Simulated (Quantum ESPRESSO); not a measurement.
# KMgF3, cubic perovskite type, strained in the (001) plane: a series in biaxial strain in the plane, part 3 of 6

Wanted: a table for KMgF3, cubic perovskite type, strained in the (001) plane against biaxial strain in the plane, and what can be fitted to it.

Quantum ESPRESSO 7.5; plane-wave DFT, PBE, GBRV ultrasoft pseudopotentials.

So far. Step 2 (Relaxing cell and ions of the reference):  The last row is no step: it is a fresh SCF in the final cell with a new plane-wave basis, -0 meV from the row before. Step 3 (Variable-cell relaxation, -4 %):  The last row is no step: it is a fresh SCF in the final cell with a new plane-wave basis, -1 meV from the row before.

### Step 5. Complex band structure, -4 %

Level of this step: complex band structure by pwcond; plane-wave DFT, PBE, GBRV ultrasoft pseudopotentials (Quantum ESPRESSO).

pwcond with ikind = 0 solves for the decaying states at each energy.

Input file m0.cbs.in:

```
&inputcond
  outdir = './out'
  prefixl = 'm0.scf'
  band_file = 'm0.cbs'
  ikind = 0
  ewind = 4.0
  epsproj = 1e-05
  nz1 = 7
  energy0 = 9.45
  denergy = -0.15
/
3
  0.00000000 0.00000000 1.00000000
  0.50000000 0.00000000 1.00000000
  0.50000000 0.50000000 1.00000000
71
```

On the command line:

```
$ OMP_NUM_THREADS=1 mpirun -n 4 pwcond.x -in m0.cbs.in > m0.cbs.out
```

The program printed:

```text
[banner, memory and clock lines left out]
Program PWCOND v.7.5 starts

          URL

     ./out/m0.scf.save/

     IMPORTANT: XC functional enforced from input :
     Exchange-correlation= PBE
                           (   1   4   3   4   0   0   0)
     Any further DFT definition will be discarded
     Please, verify this is what you really want

     Reading collected, re-writing distributed wavefunctions

===== INPUT FILE containing the left lead =====

     GEOMETRY:

     lattice parameter (alat)  =       7.3536  a.u.
     the volume                =     426.0657 (a.u.)^3
     the cross section         =      54.0753 (a.u.)^2
     l of the unit cell        =       1.0715 (alat)
     number of atoms/cell      =            5
     number of atomic types    =            3

     crystal axes: (cart. coord. in units of alat)
               a(1) = (  1.0000  0.0000  0.0000 )
               a(2) = (  0.0000  1.0000  0.0000 )
               a(3) = (  0.0000  0.0000  1.0715 )

   Cartesian axes

     site n.     atom                  positions (alat units)
          1        K      tau(  1)=(  0.0000  0.0000  1.0715  )
          2        F      tau(  2)=(  0.5000  0.5000  1.0715  )
          3        Mg     tau(  3)=(  0.5000  0.5000  0.5357  )
          4        F      tau(  4)=(  0.5000  0.0000  0.5357  )
          5        F      tau(  5)=(  0.0000  0.5000  0.5357  )

     nr1s                      =           30
     nr2s                      =           30
     nr3s                      =           32
     nr1sx                     =           30
     nr2sx                     =           30
     nr3sx                     =           32
     nr1                       =           36
     nr2                       =           36
     nr3                       =           36
     nr1x                      =           36
     nr2x                      =           36
     nr3x                      =           36

 _______________________________
  Radii of nonlocal spheres:

     type       ibeta     ang. mom.          radius (alat units)
       K          1         0                    0.2754
       K          2         0                    0.2754
       K          3         1                    0.2754
       K          4         1                    0.2754
       K          5         2                    0.2754
       K          6         2                    0.2754
       F          1         0                    0.1920
       F          2         0                    0.1920
       F          3         1                    0.1920
       F          4         1                    0.1920
       Mg         1         0                    0.2060
       Mg         2         0                    0.2060
       Mg         3         0                    0.2060
       Mg         4         1                    0.2060
       Mg         5         1                    0.2060
       Mg         6         2                    0.2060
       Mg         7         2                    0.2060
----- General information -----

----- Complex band structure calculation -----

     nrx                       =           30
     nry                       =           30
     nz1                       =            7

     energy0               =         9.4E+00
     denergy               =        -1.5E-01
     nenergy               =         71
     ecut2d                =         4.0E+01
     ewind                 =         4.0E+00
     epsproj               =         1.0E-05

     number of k_|| points=    3
                       cryst. coord.
        k(    1) = (   0.0000000   0.0000000), wk =   0.3333333
        k(    2) = (   0.5000000   0.0000000), wk =   0.3333333
        k(    3) = (   0.5000000   0.5000000), wk =   0.3333333
----- Information about left lead -----

     nocros                   =           26
     noins                    =           35
     norb                     =           87
     norbf                    =           87
     nrz                      =           32

      iorb      type   ibeta   ang. mom.   m       position (alat)
        1        1       1        0        1   taunew(   1)=(  0.0000  0.0000  0.0000)
        2        1       2        0        1   taunew(   2)=(  0.0000  0.0000  0.0000)
        3        1       3        1        1   taunew(   3)=(  0.0000  0.0000  0.0000)
        4        1       3        1        2   taunew(   4)=(  0.0000  0.0000  0.0000)
        5        1       3        1        3   taunew(   5)=(  0.0000  0.0000  0.0000)
        6        1       4        1        1   taunew(   6)=(  0.0000  0.0000  0.0000)
        7        1       4        1        2   taunew(   7)=(  0.0000  0.0000  0.0000)
        8        1       4        1        3   taunew(   8)=(  0.0000  0.0000  0.0000)
        9        1       5        2        1   taunew(   9)=(  0.0000  0.0000  0.0000)
       10        1       5        2        2   taunew(  10)=(  0.0000  0.0000  0.0000)
       11        1       5        2        3   taunew(  11)=(  0.0000  0.0000  0.0000)
       12        1       5        2        4   taunew(  12)=(  0.0000  0.0000  0.0000)
       13        1       5        2        5   taunew(  13)=(  0.0000  0.0000  0.0000)
       14        1       6        2        1   taunew(  14)=(  0.0000  0.0000  0.0000)
       15        1       6        2        2   taunew(  15)=(  0.0000  0.0000  0.0000)
       16        1       6        2        3   taunew(  16)=(  0.0000  0.0000  0.0000)
       17        1       6        2        4   taunew(  17)=(  0.0000  0.0000  0.0000)
       18        1       6        2        5   taunew(  18)=(  0.0000  0.0000  0.0000)
       19        2       1        0        1   taunew(  19)=(  0.5000  0.5000  0.0000)
       20        2       2        0        1   taunew(  20)=(  0.5000  0.5000  0.0000)
       21        2       3        1        1   taunew(  21)=(  0.5000  0.5000  0.0000)
       22        2       3        1        2   taunew(  22)=(  0.5000  0.5000  0.0000)
       23        2       3        1        3   taunew(  23)=(  0.5000  0.5000  0.0000)
       24        2       4        1        1   taunew(  24)=(  0.5000  0.5000  0.0000)
       25        2       4        1        2   taunew(  25)=(  0.5000  0.5000  0.0000)
       26        2       4        1        3   taunew(  26)=(  0.5000  0.5000  0.0000)
       27        3       1        0        1   taunew(  27)=(  0.5000  0.5000  0.5357)
       28        3       2        0        1   taunew(  28)=(  0.5000  0.5000  0.5357)
       29        3       3        0        1   taunew(  29)=(  0.5000  0.5000  0.5357)
       30        3       4        1        1   taunew(  30)=(  0.5000  0.5000  0.5357)
       31        3       4        1        2   taunew(  31)=(  0.5000  0.5000  0.5357)
       32        3       4        1        3   taunew(  32)=(  0.5000  0.5000  0.5357)
       33        3       5        1        1   taunew(  33)=(  0.5000  0.5000  0.5357)
       34        3       5        1        2   taunew(  34)=(  0.5000  0.5000  0.5357)
       35        3       5        1        3   taunew(  35)=(  0.5000  0.5000  0.5357)
       36        3       6        2        1   taunew(  36)=(  0.5000  0.5000  0.5357)
       37        3       6        2        2   taunew(  37)=(  0.5000  0.5000  0.5357)
       38        3       6        2        3   taunew(  38)=(  0.5000  0.5000  0.5357)
       39        3       6        2        4   taunew(  39)=(  0.5000  0.5000  0.5357)
       40        3       6        2        5   taunew(  40)=(  0.5000  0.5000  0.5357)
       41        3       7        2        1   taunew(  41)=(  0.5000  0.5000  0.5357)
       42        3       7        2        2   taunew(  42)=(  0.5000  0.5000  0.5357)
       43        3       7        2        3   taunew(  43)=(  0.5000  0.5000  0.5357)
       44        3       7        2        4   taunew(  44)=(  0.5000  0.5000  0.5357)
       45        3       7        2        5   taunew(  45)=(  0.5000  0.5000  0.5357)
       46        2       1        0        1   taunew(  46)=(  0.5000  0.0000  0.5357)
       47        2       2        0        1   taunew(  47)=(  0.5000  0.0000  0.5357)
       48        2       3        1        1   taunew(  48)=(  0.5000  0.0000  0.5357)
       49        2       3        1        2   taunew(  49)=(  0.5000  0.0000  0.5357)
       50        2       3        1        3   taunew(  50)=(  0.5000  0.0000  0.5357)
       51        2       4        1        1   taunew(  51)=(  0.5000  0.0000  0.5357)
       52        2       4        1        2   taunew(  52)=(  0.5000  0.0000  0.5357)
       53        2       4        1        3   taunew(  53)=(  0.5000  0.0000  0.5357)
       54        2       1        0        1   taunew(  54)=(  0.0000  0.5000  0.5357)
       55        2       2        0        1   taunew(  55)=(  0.0000  0.5000  0.5357)
       56        2       3        1        1   taunew(  56)=(  0.0000  0.5000  0.5357)
       57        2       3        1        2   taunew(  57)=(  0.0000  0.5000  0.5357)
       58        2       3        1        3   taunew(  58)=(  0.0000  0.5000  0.5357)
       59        2       4        1        1   taunew(  59)=(  0.0000  0.5000  0.5357)
       60        2       4        1        2   taunew(  60)=(  0.0000  0.5000  0.5357)
       61        2       4        1        3   taunew(  61)=(  0.0000  0.5000  0.5357)
       62        1       1        0        1   taunew(  62)=(  0.0000  0.0000  1.0715)
       63        1       2        0        1   taunew(  63)=(  0.0000  0.0000  1.0715)
       64        1       3        1        1   taunew(  64)=(  0.0000  0.0000  1.0715)
       65        1       3        1        2   taunew(  65)=(  0.0000  0.0000  1.0715)
       66        1       3        1        3   taunew(  66)=(  0.0000  0.0000  1.0715)
       67        1       4        1        1   taunew(  67)=(  0.0000  0.0000  1.0715)
       68        1       4        1        2   taunew(  68)=(  0.0000  0.0000  1.0715)
       69        1       4        1        3   taunew(  69)=(  0.0000  0.0000  1.0715)
       70        1       5        2        1   taunew(  70)=(  0.0000  0.0000  1.0715)
       71        1       5        2        2   taunew(  71)=(  0.0000  0.0000  1.0715)
       72        1       5        2        3   taunew(  72)=(  0.0000  0.0000  1.0715)
       73        1       5        2        4   taunew(  73)=(  0.0000  0.0000  1.0715)
       74        1       5        2        5   taunew(  74)=(  0.0000  0.0000  1.0715)
       75        1       6        2        1   taunew(  75)=(  0.0000  0.0000  1.0715)
       76        1       6        2        2   taunew(  76)=(  0.0000  0.0000  1.0715)
       77        1       6        2        3   taunew(  77)=(  0.0000  0.0000  1.0715)
       78        1       6        2        4   taunew(  78)=(  0.0000  0.0000  1.0715)
       79        1       6        2        5   taunew(  79)=(  0.0000  0.0000  1.0715)
       80        2       1        0        1   taunew(  80)=(  0.5000  0.5000  1.0715)
       81        2       2        0        1   taunew(  81)=(  0.5000  0.5000  1.0715)
       82        2       3        1        1   taunew(  82)=(  0.5000  0.5000  1.0715)
       83        2       3        1        2   taunew(  83)=(  0.5000  0.5000  1.0715)
       84        2       3        1        3   taunew(  84)=(  0.5000  0.5000  1.0715)
       85        2       4        1        1   taunew(  85)=(  0.5000  0.5000  1.0715)
       86        2       4        1        2   taunew(  86)=(  0.5000  0.5000  1.0715)
       87        2       4        1        3   taunew(  87)=(  0.5000  0.5000  1.0715)
 ngper, shell number =          177          27
 ngper, n2d =          177         125
---  E-Ef =    9.4500000  k =    0.0000000   0.0000000
---  ie =          1  ik =          1
 Nchannels of the left tip =            1
 Right moving states:
   k1(2pi/a)   k2(2pi/a)   E-Ef (eV)
   0.4106265  -0.0000000   9.4500000
 Left moving states:
   k1(2pi/a)   k2(2pi/a)   E-Ef (eV)
  -0.4106266  -0.0000000   9.4500000

---  E-Ef =    9.3000000  k =    0.0000000   0.0000000
---  ie =          2  ik =          1
 Nchannels of the left tip =            1
 Right moving states:
   k1(2pi/a)   k2(2pi/a)   E-Ef (eV)
   0.3907897  -0.0000000   9.3000000
 Left moving states:
   k1(2pi/a)   k2(2pi/a)   E-Ef (eV)
  -0.3907899   0.0000000   9.3000000
[... further energies and points left out ...]
---  E-Ef =   -0.9000000  k =    0.5000000   0.5000000
---  ie =         70  ik =          3
 Nchannels of the left tip =            0
 Right moving states:
   k1(2pi/a)   k2(2pi/a)   E-Ef (eV)
 Left moving states:
   k1(2pi/a)   k2(2pi/a)   E-Ef (eV)

---  E-Ef =   -1.0500000  k =    0.5000000   0.5000000
---  ie =         71  ik =          3
 Nchannels of the left tip =            1
 Right moving states:
   k1(2pi/a)   k2(2pi/a)   E-Ef (eV)
   0.4554063  -0.0000000  -1.0500000
 Left moving states:
   k1(2pi/a)   k2(2pi/a)   E-Ef (eV)
  -0.4554061   0.0000000  -1.0500000

Note: The following floating-point exceptions are signalling: IEEE_UNDERFLOW_FLAG
Note: The following floating-point exceptions are signalling: IEEE_UNDERFLOW_FLAG
Note: The following floating-point exceptions are signalling: IEEE_UNDERFLOW_FLAG
Note: The following floating-point exceptions are signalling: IEEE_UNDERFLOW_FLAG
```

Elapsed: 2.5 min, on 4 MPI ranks of Arm Neoverse V1, shared host; peak memory 0.31 GiB.

K across = (0, 0) in the cell's reciprocal vectors; values within 0.0025 1/Å of each other count once, columns are sorted by size at each energy, a dash where no further value was kept. Table of Im kz of the slowest decaying states by energy, zero at the highest filled level of the SCF mesh:

```
energy (eV)  decay 1 (Å⁻¹)  decay 2 (Å⁻¹)  decay 3 (Å⁻¹)
      -1.05          0.355          0.594          0.909
       0.00          0.267          0.528          0.668
       1.05          0.461          0.791          0.807
       1.95          0.522          0.849          0.867
       3.00          0.542          0.862          0.909
       4.05          0.523           0.85          0.912
       4.95          0.478          0.823          0.872
       6.00          0.381          0.774           0.81
       7.05          0.174          0.703           0.73
       7.95          0.617           0.64          0.827
       9.00          0.458          0.495           0.76
```

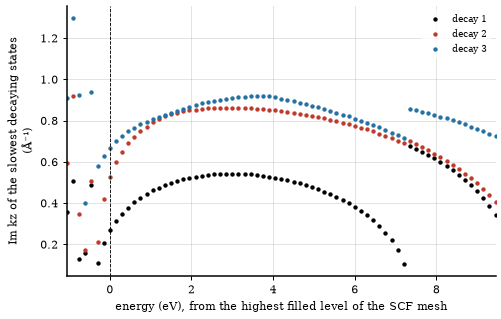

Im kz of the slowest decaying states, plotted against energy.

K across = (1/2, 0) in the cell's reciprocal vectors; values within 0.0025 1/Å of each other count once, columns are sorted by size at each energy, a dash where no further value was kept. Im kz of the slowest decaying states against energy, zero at the highest filled level of the SCF mesh:

```
energy (eV)  decay 1 (Å⁻¹)  decay 2 (Å⁻¹)  decay 3 (Å⁻¹)
     -1.050          0.019          0.251           1.16
     -0.450          0.281          0.303          0.667
      0.000          0.233          0.572          0.645
      0.450          0.522          0.714          0.777
      1.050          0.736          0.835          0.859
      1.500          0.861          0.893          0.899
      1.950          0.914           0.95          0.986
      2.550           0.93           1.00           1.02
      3.000          0.936           1.03           1.12
      3.450          0.937           1.04           1.06
      4.050          0.933           1.02           1.05
      4.500          0.926          0.978           1.05
      4.950          0.915          0.939           1.05
      5.550          0.887          0.896           1.05
      6.000          0.846          0.879           1.04
      6.450          0.805          0.857           1.03
      7.050          0.744          0.822           1.02
      7.500          0.695           0.79          0.996
      7.950           0.64          0.753          0.947
      8.550          0.555          0.691          0.853
      9.000          0.479          0.632          0.781
```

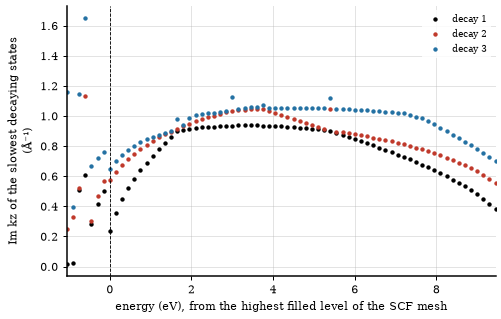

Im kz of the slowest decaying states against energy.

K across = (1/2, 1/2) in the cell's reciprocal vectors; values within 0.0025 1/Å of each other count once, columns are sorted by size at each energy, a dash where no further value was kept. The Im kz of the slowest decaying states by energy, zero at the highest filled level of the SCF mesh:

```
energy (eV)  decay 1 (Å⁻¹)  decay 2 (Å⁻¹)  decay 3 (Å⁻¹)
     -1.050          0.164          0.577           1.20
     -0.450           0.48          0.683           1.22
      0.000          0.164          0.605           0.74
      0.450          0.437          0.693          0.785
      1.050           0.59          0.776          0.834
      1.500           0.66          0.822          0.864
      1.950           0.71          0.858          0.889
      2.550          0.756          0.892          0.918
      3.000          0.779          0.909          0.937
      3.450          0.794           0.92          0.954
      4.050          0.804          0.926          0.973
      4.500          0.804          0.924          0.985
      4.950            0.8          0.919          0.995
      5.550          0.786          0.904           1.01
      6.000          0.769          0.888           1.01
      6.450          0.748          0.868           1.02
      7.050          0.711          0.833           1.02
      7.500          0.677          0.801           1.02
      7.950          0.636          0.762           1.01
      8.550          0.568          0.698          0.924
      9.000          0.504          0.635          0.858
```

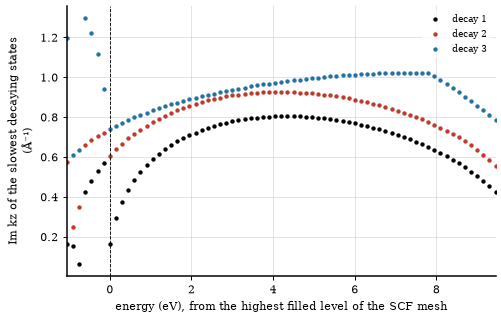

Im kz of the slowest decaying states, plotted against energy.

(Part 3 of 6 ends here.)

[Logs are printed without paths, hosts, clocks, repeated set-up lines and the standing remarks that a program may print on its own settings, such as how far it seeks lower states.]

[Hosts, paths, dates, database ids (printed as entryN), source tags and the programs' standing remarks are cut or masked in the printed files.]

[Maps of the electrostatic potential energy from the unnamed code leave out the sawtooth potential of an applied field or a dipole correction, so their vacuum need not be flat; planar profiles and work functions include it.]
